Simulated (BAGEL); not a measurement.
# C3H8BN (SMILES BN(C)C=C), step by step

Aim: a single-point energy (HF/6-31G*), then a single-point energy (NEVPT2(2,2)/6-31G*) of C3H8BN. 

The results are computed with BAGEL 1.2.2.

2 further runs of the same task are left out: 2 set aside as unsound or not needed.

## 1. Starting point

C3H8BN has 13 atoms, charge 0, and is taken as a singlet. SMILES: `BN(C)C=C`. The C5–H12 distance was set to 1.569 Å, away from the relaxed value. At this shape a bond of the SMILES string is far longer than usual.

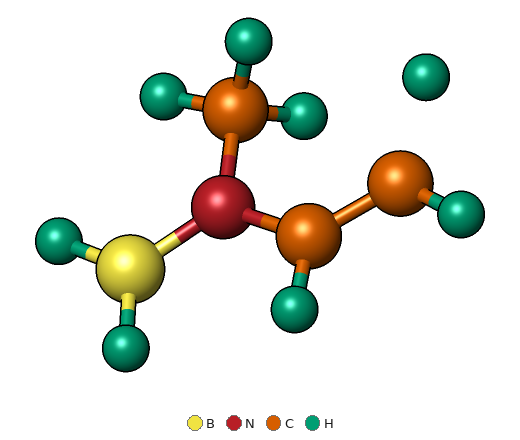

The structure, seen from a chosen angle (boron yellow, nitrogen red, carbon orange, hydrogen teal).

## 2. A single-point energy at HF/6-31G(d) (density fitting with svp-jkfit, spherical functions) (run 1)

job.json reads:

```json
{ "bagel" : [

{
  "title" : "molecule",
  "basis" : "6-31gs.json",
  "df_basis" : "svp-jkfit",
  "angstrom" : false,
  "geometry" : [
    { "atom" : "B", "xyz" : [    -1.05315193,     0.54309217,    -4.00407266 ] },
    { "atom" : "N", "xyz" : [    -0.67955307,     0.07897543,    -1.42894287 ] },
    { "atom" : "C", "xyz" : [     1.68279356,     0.64910581,    -0.16849554 ] },
    { "atom" : "C", "xyz" : [    -2.58477495,    -0.96566517,     0.06224002 ] },
    { "atom" : "C", "xyz" : [    -2.44153371,    -1.48609574,     2.51793912 ] },
    { "atom" : "H", "xyz" : [    -3.05342703,     0.02341749,    -4.91529859 ] },
    { "atom" : "H", "xyz" : [     0.63229480,     1.44090105,    -5.20915101 ] },
    { "atom" : "H", "xyz" : [     2.50973771,    -1.06279709,     0.64446464 ] },
    { "atom" : "H", "xyz" : [     1.38572861,     2.00687403,     1.36237159 ] },
    { "atom" : "H", "xyz" : [     2.99558629,     1.44864893,    -1.53212191 ] },
    { "atom" : "H", "xyz" : [    -4.30083525,    -1.34814574,    -0.98920360 ] },
    { "atom" : "H", "xyz" : [    -0.01851932,    -0.98001197,     4.14908268 ] },
    { "atom" : "H", "xyz" : [    -4.05895030,    -2.29905592,     3.46544780 ] }
  ]
},

{
  "title" : "hf"
},

{
  "title" : "print",
  "file" : "orbitals.molden",
  "orbitals" : true
}

]}
```

The basis set 6-31G* is read from a file made from the Basis Set Exchange's data (not shown).

Run with:

```bash
BAGEL_NUM_THREADS=1 BAGEL job.json > job.out
```

Output:

```text
* using 1 threads per process

  ===============================================================
  ===============================================================

  *** Geometry ***

  { "atom" : "B", "xyz" : [     -1.053152,      0.543092,     -4.004073 ] },
  { "atom" : "N", "xyz" : [     -0.679553,      0.078975,     -1.428943 ] },
  { "atom" : "C", "xyz" : [      1.682794,      0.649106,     -0.168496 ] },
  { "atom" : "C", "xyz" : [     -2.584775,     -0.965665,      0.062240 ] },
  { "atom" : "C", "xyz" : [     -2.441534,     -1.486096,      2.517939 ] },
  { "atom" : "H", "xyz" : [     -3.053427,      0.023417,     -4.915299 ] },
  { "atom" : "H", "xyz" : [      0.632295,      1.440901,     -5.209151 ] },
  { "atom" : "H", "xyz" : [      2.509738,     -1.062797,      0.644465 ] },
  { "atom" : "H", "xyz" : [      1.385729,      2.006874,      1.362372 ] },
  { "atom" : "H", "xyz" : [      2.995586,      1.448649,     -1.532122 ] },
  { "atom" : "H", "xyz" : [     -4.300835,     -1.348146,     -0.989204 ] },
  { "atom" : "H", "xyz" : [     -0.018519,     -0.980012,      4.149083 ] },
  { "atom" : "H", "xyz" : [     -4.058950,     -2.299056,      3.465448 ] },

  Number of auxiliary basis functions:      521

  Since a DF basis is specified, we compute 2- and 3-index integrals:
    o Being stored without compression. Storage requirement is 0.031 GB

  Number of basis functions:       86
  Number of electrons      :       38

    * METHOD: MOLECULE                             0.31

  *** RHF ***

  === Nuclear Repulsion ===
   162.5036694454

      * DIIS with orbital gradients will be used.

  === RHF iteration (6-31gs.json) ===
      0       -197.14911094          0.01668359           0.07
      1       -197.27709809          0.00849748           0.07
      2       -197.30885553          0.00234206           0.07
      3       -197.31181701          0.00046680           0.07
      4       -197.31195019          0.00012533           0.07
      5       -197.31196408          0.00004591           0.07
      6       -197.31196631          0.00001769           0.07
      7       -197.31196692          0.00000579           0.07
      8       -197.31196696          0.00000228           0.07
      9       -197.31196696          0.00000087           0.07
     10       -197.31196697          0.00000028           0.07
     11       -197.31196697          0.00000013           0.07
     12       -197.31196697          0.00000002           0.07
     13       -197.31196697          0.00000001           0.07
     14       -197.31196697          0.00000000           0.07
    * SCF iteration converged.

    * Permanent dipole moment:
           (   -0.103662,     0.002468,    -0.173422) a.u.

    * METHOD: HF                                   1.25

    * METHOD: PRINT                                0.02

  ===============================================================
```

Wall time 1.7 s (1 thread of Arm Neoverse V1, shared host); peak memory 0.14 GiB.

## 3. The energy at NEVPT2(2,2)/6-31G(d) (density fitting with svp-jkfit, spherical functions, 2 states averaged) (run 2)

nevpt2.json reads:

```json
{ "bagel" : [

{
  "title" : "molecule",
  "basis" : "6-31gs.json",
  "df_basis" : "svp-jkfit",
  "geometry" : [
    { "atom" : "B", "xyz" : [    -1.05315193,     0.54309217,    -4.00407266 ] },
    { "atom" : "N", "xyz" : [    -0.67955307,     0.07897543,    -1.42894287 ] },
    { "atom" : "C", "xyz" : [     1.68279356,     0.64910581,    -0.16849554 ] },
    { "atom" : "C", "xyz" : [    -2.58477495,    -0.96566517,     0.06224002 ] },
    { "atom" : "C", "xyz" : [    -2.44153371,    -1.48609574,     2.51793912 ] },
    { "atom" : "H", "xyz" : [    -3.05342703,     0.02341749,    -4.91529859 ] },
    { "atom" : "H", "xyz" : [     0.63229480,     1.44090105,    -5.20915101 ] },
    { "atom" : "H", "xyz" : [     2.50973771,    -1.06279709,     0.64446464 ] },
    { "atom" : "H", "xyz" : [     1.38572861,     2.00687403,     1.36237159 ] },
    { "atom" : "H", "xyz" : [     2.99558629,     1.44864893,    -1.53212191 ] },
    { "atom" : "H", "xyz" : [    -4.30083525,    -1.34814574,    -0.98920360 ] },
    { "atom" : "H", "xyz" : [    -0.01851932,    -0.98001197,     4.14908268 ] },
    { "atom" : "H", "xyz" : [    -4.05895030,    -2.29905592,     3.46544780 ] }
  ]
},

{
  "title" : "hf"
},

{
  "title" : "nevpt2",
  "nstate" : 2,
  "nact" : 2,
  "nclosed" : 18,
  "active" : [18, 21],
  "maxiter" : 200,
  "natocc" : true,
  "ncore" : 5
}

]}
```

The basis set 6-31G* is read from a file made from the Basis Set Exchange's data (not shown).

Run with:

```bash
BAGEL_NUM_THREADS=1 BAGEL nevpt2.json > nevpt2.out
```

Output:

```text
* using 1 threads per process

  ===============================================================
  ===============================================================

  *** Geometry ***

  { "atom" : "B", "xyz" : [     -1.053152,      0.543092,     -4.004073 ] },
  { "atom" : "N", "xyz" : [     -0.679553,      0.078975,     -1.428943 ] },
  { "atom" : "C", "xyz" : [      1.682794,      0.649106,     -0.168496 ] },
  { "atom" : "C", "xyz" : [     -2.584775,     -0.965665,      0.062240 ] },
  { "atom" : "C", "xyz" : [     -2.441534,     -1.486096,      2.517939 ] },
  { "atom" : "H", "xyz" : [     -3.053427,      0.023417,     -4.915299 ] },
  { "atom" : "H", "xyz" : [      0.632295,      1.440901,     -5.209151 ] },
  { "atom" : "H", "xyz" : [      2.509738,     -1.062797,      0.644465 ] },
  { "atom" : "H", "xyz" : [      1.385729,      2.006874,      1.362372 ] },
  { "atom" : "H", "xyz" : [      2.995586,      1.448649,     -1.532122 ] },
  { "atom" : "H", "xyz" : [     -4.300835,     -1.348146,     -0.989204 ] },
  { "atom" : "H", "xyz" : [     -0.018519,     -0.980012,      4.149083 ] },
  { "atom" : "H", "xyz" : [     -4.058950,     -2.299056,      3.465448 ] },

  Number of auxiliary basis functions:      521

  Since a DF basis is specified, we compute 2- and 3-index integrals:
    o Being stored without compression. Storage requirement is 0.031 GB

  Number of basis functions:       86
  Number of electrons      :       38

    * METHOD: MOLECULE                             0.31

  *** RHF ***

  === Nuclear Repulsion ===
   162.5036694454

      * DIIS with orbital gradients will be used.

  === RHF iteration (6-31gs.json) ===
      0       -197.14911094          0.01668359           0.08
      1       -197.27709809          0.00849748           0.07
      2       -197.30885553          0.00234206           0.07
      3       -197.31181701          0.00046680           0.07
      4       -197.31195019          0.00012533           0.07
      5       -197.31196408          0.00004591           0.07
      6       -197.31196631          0.00001769           0.07
      7       -197.31196692          0.00000579           0.07
      8       -197.31196696          0.00000228           0.07
      9       -197.31196696          0.00000087           0.07
     10       -197.31196697          0.00000028           0.07
     11       -197.31196697          0.00000013           0.07
     12       -197.31196697          0.00000002           0.07
     13       -197.31196697          0.00000001           0.07
     14       -197.31196697          0.00000000           0.07
    * SCF iteration converged.

    * Permanent dipole moment:
           (   -0.103662,     0.002468,    -0.173422) a.u.

    * METHOD: HF                                   1.24

    * freezing 5 orbitals
  ---------------------------
      CASSCF calculation
  ---------------------------

    ==== Active orbitals : =====
         Orbital 18
         Orbital 21
    ============================

    * nstate   :      2
    * nclosed  :     18
    * nact     :      2
    * nvirt    :     66
  === CASSCF iteration (6-31gs.json) ===

    * Using the second-order algorithm

      0  0      -197.32201095     2.50e-03      0.03
      0  1      -196.90761153     0.00e+00      0.03

      1  0      -197.32022942     3.39e-04      0.50
      1  1      -196.91724226     0.00e+00      0.50

      2  0      -197.32053883     2.80e-05      0.50
      2  1      -196.91702049     0.00e+00      0.50

      3  0      -197.32056369     8.10e-06      0.51
      3  1      -196.91699634     0.00e+00      0.51

      4  0      -197.32056642     2.53e-06      0.46
      4  1      -196.91699367     0.00e+00      0.46

      5  0      -197.32056646     8.12e-07      0.51
      5  1      -196.91699363     0.00e+00      0.51

      6  0      -197.32056634     2.64e-07      0.45
      6  1      -196.91699376     0.00e+00      0.45

      7  0      -197.32056627     8.62e-08      0.45
      7  1      -196.91699382     0.00e+00      0.45

      8  0      -197.32056625     2.83e-08      0.46
      8  1      -196.91699384     0.00e+00      0.46

      9  0      -197.32056624     9.29e-09      0.41
      9  1      -196.91699385     0.00e+00      0.41

    * Second-order optimization converged. *

     guess   0:   closed 1.                   open ..
     guess   1:   closed ..                   open 11

  === FCI iteration ===

      0  0      -197.31168468     3.90e-02      0.00
      0  1      -196.91694277     1.95e-03      0.00

      1  0 *    -197.32056624     4.47e-16      0.00
      1  1 *    -196.91699385     8.45e-17      0.00

     * ci vector, state   0, <S^2> = 0.0000
       2.     0.9868959698
       .2    -0.1130908748
       ab     0.0813842700
       ba     0.0813842700

     * ci vector, state   1, <S^2> = 0.0000
       ba     0.7024077168
       ab     0.7024077168
       2.    -0.1143464204

  === DF-NEVPT2 calculation ===

    * 3-index integral transformation done
    * assembly done

      NEVPT2 state 0 correlation energy:   -0.6227706441      0.25

          (+0)     -0.5355095896
          (+0)'    -0.0124767472
          (+1)     -0.0159283100
          (+1)'    -0.0041641438
          (+2)     -0.0008969837
          (-1)     -0.0420918310
          (-1)'    -0.0066239555
          (-2)     -0.0050790833

      NEVPT2 state 0 total energy:       -197.9433368849

    * METHOD: NEVPT2                               4.85

  ===============================================================
```

It took 6.6 s on 1 thread of Arm Neoverse V1, shared host; peak memory 0.14 GiB.

## 4. What came out

```
                                   quantity          value
             run 1, HF/6-31G*: total energy  -197.31197 Eh
            run 1, HF/6-31G*: dipole moment         0.51 D
              run 1, HF/6-31G*: HOMO energy       -9.02 eV
              run 1, HF/6-31G*: LUMO energy        3.82 eV
            run 1, HF/6-31G*: HOMO–LUMO gap       12.84 eV
run 2, NEVPT2(2,2)/6-31G*: energy of root 0  -197.94334 Eh
```
